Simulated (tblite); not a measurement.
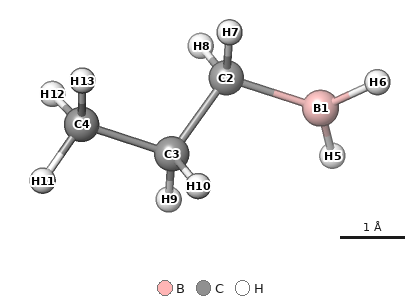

The structure as given in the input (ball-and-stick view, seen at a tilt; atoms are numbered from 1 in the order of the input). Bond lengths as drawn: B–C 1.61 Å, B–H 1.17 to 1.18 Å, C–C 1.53 to 1.54 Å and C–H 1.10 to 1.12 Å.

## Run report: C3H9B, geometry relaxation (part 1 of 2)

System: C3H9B, SMILES BCCC.
Method: GFN2-xTB geometry optimisation, gas phase (tblite 0.8.0).

It belongs to a series of runs on one base structure; here: H on B replaced by nPr.

**Log**
```
step      E/eV     max force
  0    -332.58913    1.380
  1    -332.65737    0.508
  2    -332.68748    0.305
  3    -332.69346    0.167
  4    -332.69606    0.117
  5    -332.69702    0.104
  6    -332.69880    0.106
  7    -332.69985    0.088
  8    -332.70051    0.057
  9    -332.70088    0.055
 10    -332.70128    0.051
 11    -332.70167    0.056
 12    -332.70198    0.043
 13    -332.70221    0.043
 14    -332.70244    0.046
 15    -332.70273    0.058
 16    -332.70305    0.051
 17    -332.70333    0.040
 18    -332.70356    0.048
 19    -332.70383    0.056
 20    -332.70424    0.067
 21    -332.70495    0.086
 22    -332.70607    0.105
 23    -332.70770    0.123
 24    -332.71009    0.145
 25    -332.71343    0.198
 26    -332.71747    0.181
 27    -332.72138    0.179
 28    -332.70864    0.636
 29    -332.72620    0.151
 30    -332.72893    0.135
 31    -332.73376    0.409
 32    -332.73883    0.102
 33    -332.74032    0.079
 34    -332.74205    0.182
 35    -332.74279    0.112
 36    -332.74358    0.053
 37    -332.74402    0.050
 38    -332.74443    0.052
 39    -332.74474    0.066
 40    -332.74516    0.058
 41    -332.74544    0.037
 42    -332.74560    0.029
 43    -332.74571    0.030
 44    -332.74582    0.033
 45    -332.74593    0.027
 46    -332.74602    0.025
 47    -332.74611    0.027
 48    -332.74622    0.026
 49    -332.74639    0.034
 50    -332.74658    0.038
 51    -332.74675    0.035
 52    -332.74691    0.037
 53    -332.74710    0.044
 54    -332.74734    0.048
 55    -332.74757    0.037
 56    -332.74771    0.031
 57    -332.74782    0.029
 58    -332.74792    0.030
 59    -332.74824    0.032
 60    -332.74847    0.035
 61    -332.74886    0.053
 62    -332.74911    0.064
 63    -332.74925    0.053
 64    -332.74951    0.033
 65    -332.74972    0.045
 66    -332.74997    0.038
 67    -332.75009    0.032
 68    -332.75025    0.033
 69    -332.75045    0.043
 70    -332.75064    0.031
 71    -332.75077    0.030
 72    -332.75086    0.021
 73    -332.75093    0.018
 74    -332.75099    0.014
 75    -332.75103    0.013
 76    -332.75105    0.015
 77    -332.75107    0.016
 78    -332.75111    0.015
 79    -332.75115    0.014
 80    -332.75118    0.011
 81    -332.75120    0.012
 82    -332.75122    0.013
 83    -332.75124    0.013
 84    -332.75127    0.014
 85    -332.75132    0.016
 86    -332.75135    0.017
 87    -332.75138    0.018
 88    -332.75142    0.017
 89    -332.75148    0.016
 90    -332.75152    0.017
 91    -332.75155    0.013
 92    -332.75156    0.008
```

**Trajectory as extended XYZ (Å, eV, eV/Å), 17 of the 93 frames kept, from step=0 to step=92**
```
13
Properties=species:S:1:pos:R:3:forces:R:3 step=0 energy=-332.58913
B     1.9885    0.6612    0.5052   -0.3960   0.1590  -0.1560
C     0.4915    0.6959   -0.0826    1.0250   0.3950   0.8360
C    -0.2470   -0.5974    0.2879   -0.5000  -0.1530  -0.2000
C    -1.6790   -0.5603   -0.2771   -0.4070  -0.4660   0.5140
H     2.7340   -0.1784    0.1691   -0.0770   0.0520   0.0470
H     2.3270    1.4880    1.2726    0.0240  -0.1880  -0.1360
H    -0.0331    1.5740    0.3477   -0.0280  -0.5410  -0.4700
H     0.5583    0.8092   -1.1724   -0.2840  -0.0770   0.2220
H     0.2803   -1.4777   -0.1382   -0.2250   0.5000   0.3350
H    -0.3094   -0.7099    1.3945    0.1820   0.0590  -0.7030
H    -2.2034   -1.5109    0.0022    0.3230   0.8190  -0.2920
H    -1.6639   -0.4826   -1.3741   -0.0670   0.0750   0.4860
H    -2.2481    0.2894    0.1689    0.4290  -0.6330  -0.4850
13
Properties=species:S:1:pos:R:3:forces:R:3 step=6 energy=-332.69880
B     1.9886    0.6689    0.5038   -0.0290   0.0220   0.0150
C     0.5173    0.6970   -0.0527    0.0360   0.0670   0.0270
C    -0.2550   -0.5884    0.2785   -0.0740  -0.0740   0.0150
C    -1.6773   -0.5695   -0.2683   -0.0700  -0.0040  -0.0060
H     2.7248   -0.1772    0.1720   -0.0200  -0.0130   0.0020
H     2.3422    1.4807    1.2669    0.0750   0.0080  -0.0120
H    -0.0535    1.5483    0.3208   -0.0650   0.0060   0.0150
H     0.5405    0.7959   -1.1412    0.0140  -0.0300  -0.0540
H     0.2739   -1.4521   -0.1255    0.0510  -0.0170  -0.0310
H    -0.2958   -0.7065    1.3623    0.0110  -0.0150   0.0590
H    -2.2006   -1.4897   -0.0059    0.0470   0.0610  -0.0200
H    -1.6728   -0.4753   -1.3526    0.0050   0.0020   0.0070
H    -2.2365    0.2685    0.1456    0.0200  -0.0130  -0.0170
13
Properties=species:S:1:pos:R:3:forces:R:3 step=12 energy=-332.70198
B     1.9842    0.6755    0.5083    0.0030   0.0030  -0.0070
C     0.5118    0.7004   -0.0470    0.0090   0.0020   0.0220
C    -0.2564   -0.5923    0.2819    0.0280   0.0090   0.0000
C    -1.6767   -0.5675   -0.2696    0.0020  -0.0090   0.0020
H     2.7098   -0.1793    0.1746   -0.0190  -0.0290  -0.0020
H     2.3710    1.4840    1.2595   -0.0100   0.0280  -0.0230
H    -0.0750    1.5453    0.3191    0.0080   0.0060  -0.0150
H     0.5437    0.7853   -1.1392   -0.0030   0.0170   0.0390
H     0.2818   -1.4482   -0.1296   -0.0080  -0.0080   0.0000
H    -0.2939   -0.7155    1.3671   -0.0100  -0.0120  -0.0150
H    -2.1993   -1.4848   -0.0101   -0.0250  -0.0320   0.0080
H    -1.6708   -0.4732   -1.3529    0.0260   0.0060  -0.0250
H    -2.2346    0.2707    0.1416    0.0010   0.0200   0.0150
13
Properties=species:S:1:pos:R:3:forces:R:3 step=17 energy=-332.70333
B     1.9829    0.6797    0.5092    0.0040  -0.0140   0.0000
C     0.5094    0.7023   -0.0370   -0.0190  -0.0150  -0.0040
C    -0.2556   -0.5947    0.2833   -0.0140  -0.0100   0.0040
C    -1.6758   -0.5691   -0.2703    0.0160   0.0070  -0.0060
H     2.6902   -0.1910    0.1774    0.0150  -0.0160   0.0230
H     2.3838    1.4984    1.2414   -0.0020   0.0230  -0.0300
H    -0.0817    1.5484    0.3179    0.0030  -0.0050   0.0400
H     0.5479    0.7883   -1.1282   -0.0050   0.0060  -0.0100
H     0.2832   -1.4485   -0.1321    0.0040   0.0080  -0.0060
H    -0.2979   -0.7284    1.3665    0.0110   0.0100   0.0130
H    -2.2039   -1.4862   -0.0130    0.0170   0.0320  -0.0180
H    -1.6586   -0.4716   -1.3544   -0.0270  -0.0010   0.0150
H    -2.2286    0.2731    0.1429   -0.0030  -0.0250  -0.0220
13
Properties=species:S:1:pos:R:3:forces:R:3 step=23 energy=-332.70770
B     1.9816    0.6766    0.5077    0.0610   0.0630  -0.0060
C     0.4998    0.6983   -0.0070    0.0770   0.0350   0.0150
C    -0.2551   -0.6041    0.2899   -0.0440  -0.0010  -0.0510
C    -1.6657   -0.5694   -0.2790   -0.1220  -0.0120  -0.0130
H     2.6532   -0.2422    0.2251    0.0070   0.0730   0.0910
H     2.4128    1.5653    1.1389    0.0420  -0.0830  -0.0590
H    -0.0879    1.5406    0.3645    0.0080  -0.0310   0.0110
H     0.5457    0.8087   -1.0970   -0.0490   0.0120   0.0040
H     0.2899   -1.4444   -0.1424    0.0130  -0.0330   0.0240
H    -0.2988   -0.7538    1.3723   -0.0210  -0.0040  -0.0530
H    -2.2079   -1.4788   -0.0371   -0.0060  -0.0940   0.0310
H    -1.6490   -0.4656   -1.3613    0.0550   0.0070  -0.0340
H    -2.2231    0.2692    0.1291   -0.0200   0.0670   0.0410
13
Properties=species:S:1:pos:R:3:forces:R:3 step=29 energy=-332.72620
B     1.9967    0.6866    0.4931   -0.0670  -0.0350  -0.0450
C     0.4958    0.6889    0.0530   -0.0780  -0.0350   0.0130
C    -0.2667   -0.6196    0.2838    0.0500  -0.0260   0.0290
C    -1.6750   -0.5712   -0.3029    0.1170  -0.0160   0.0020
H     2.5978   -0.3093    0.4010    0.1380   0.0000   0.0610
H     2.4972    1.6718    0.8653    0.1050   0.0200   0.0010
H    -0.0803    1.5012    0.4980   -0.0190   0.0960  -0.0750
H     0.5126    0.8709   -1.0304   -0.0320   0.0870   0.0430
H     0.2988   -1.4436   -0.1539   -0.0760  -0.0500  -0.0770
H    -0.3152   -0.8054    1.3584   -0.0990  -0.0060   0.0330
H    -2.2143   -1.4919   -0.0847   -0.0110   0.0770   0.0110
H    -1.6236   -0.4526   -1.3842   -0.0330   0.0040   0.0110
H    -2.2281    0.2746    0.1071    0.0070  -0.1150  -0.0070
13
Properties=species:S:1:pos:R:3:forces:R:3 step=34 energy=-332.74205
B     2.0125    0.6880    0.4738    0.0910   0.0180   0.0920
C     0.4927    0.6807    0.0870    0.0300   0.0310  -0.0250
C    -0.2723   -0.6324    0.2782   -0.0130   0.0100   0.0290
C    -1.6728   -0.5771   -0.3218   -0.0090   0.0120  -0.0100
H     2.6131   -0.3167    0.5671   -0.0540   0.0980  -0.0140
H     2.5669    1.7098    0.6584   -0.0910  -0.1420  -0.0680
H    -0.0601    1.4836    0.5846    0.0110  -0.0110  -0.0260
H     0.4646    0.9445   -0.9799   -0.0020  -0.0150   0.0230
H     0.2812   -1.4583   -0.1735    0.0070   0.0370  -0.0050
H    -0.3547   -0.8354    1.3475    0.0260  -0.0350   0.0320
H    -2.2173   -1.4957   -0.1123    0.0110   0.0000  -0.0290
H    -1.6195   -0.4446   -1.4007   -0.0190  -0.0060  -0.0090
H    -2.2386    0.2540    0.0954    0.0130   0.0050   0.0110
13
Properties=species:S:1:pos:R:3:forces:R:3 step=40 energy=-332.74516
B     2.0146    0.6882    0.4806   -0.0270  -0.0360  -0.0370
C     0.4929    0.6785    0.1017    0.0040   0.0230   0.0030
C    -0.2757   -0.6347    0.2809    0.0390   0.0150  -0.0030
C    -1.6726   -0.5752   -0.3282    0.0090  -0.0080   0.0100
H     2.6031   -0.3117    0.6282    0.0010   0.0090   0.0260
H     2.5800    1.7096    0.5643   -0.0190  -0.0120   0.0030
H    -0.0510    1.4771    0.6148   -0.0140   0.0110  -0.0060
H     0.4534    0.9614   -0.9594   -0.0010  -0.0220   0.0110
H     0.2822   -1.4510   -0.1812    0.0090  -0.0060  -0.0120
H    -0.3574   -0.8563    1.3477    0.0030   0.0040  -0.0130
H    -2.2147   -1.4972   -0.1321   -0.0200  -0.0190   0.0160
H    -1.6192   -0.4404   -1.4067    0.0230   0.0340  -0.0050
H    -2.2400    0.2521    0.0930   -0.0080   0.0050   0.0070
13
Properties=species:S:1:pos:R:3:forces:R:3 step=46 energy=-332.74602
B     2.0125    0.6849    0.4769   -0.0070   0.0090   0.0120
C     0.4903    0.6802    0.1062   -0.0030  -0.0220  -0.0080
C    -0.2739   -0.6352    0.2808   -0.0040  -0.0150  -0.0020
C    -1.6710   -0.5754   -0.3284    0.0000   0.0100   0.0030
H     2.5976   -0.3106    0.6606   -0.0100  -0.0030   0.0100
H     2.5816    1.7057    0.5285    0.0040   0.0050   0.0040
H    -0.0535    1.4773    0.6229    0.0120  -0.0050  -0.0210
H     0.4487    0.9623   -0.9543   -0.0130   0.0080  -0.0040
H     0.2862   -1.4465   -0.1877    0.0030  -0.0060  -0.0060
H    -0.3556   -0.8652    1.3454    0.0110   0.0100   0.0030
H    -2.2155   -1.4982   -0.1374    0.0130   0.0080  -0.0130
H    -1.6118   -0.4288   -1.4056   -0.0040  -0.0010   0.0040
H    -2.2400    0.2499    0.0954   -0.0020   0.0020   0.0180
13
Properties=species:S:1:pos:R:3:forces:R:3 step=52 energy=-332.74691
B     2.0092    0.6837    0.4786    0.0230   0.0210   0.0010
C     0.4905    0.6758    0.0968   -0.0040   0.0120   0.0000
C    -0.2707   -0.6391    0.2780   -0.0050   0.0000  -0.0060
C    -1.6695   -0.5716   -0.3247    0.0010  -0.0120  -0.0050
H     2.5860   -0.3084    0.7051   -0.0150   0.0080   0.0080
H     2.5834    1.7031    0.5031    0.0010  -0.0060   0.0020
H    -0.0518    1.4716    0.6162    0.0020   0.0170   0.0170
H     0.4341    0.9635   -0.9610    0.0250  -0.0130  -0.0130
H     0.2882   -1.4479   -0.1967   -0.0200  -0.0160   0.0070
H    -0.3453   -0.8683    1.3434    0.0110  -0.0040  -0.0080
H    -2.2116   -1.4983   -0.1491   -0.0030  -0.0040  -0.0040
H    -1.6071   -0.4100   -1.3996   -0.0350   0.0120   0.0050
H    -2.2397    0.2463    0.1136    0.0180  -0.0160  -0.0050
```

The GFN2-xTB geometry optimisation behind this (13 atoms in its input) needed 0.53 s on one thread of Arm Neoverse N1, with a peak memory of 0.18 GiB. The host was shared with other jobs.
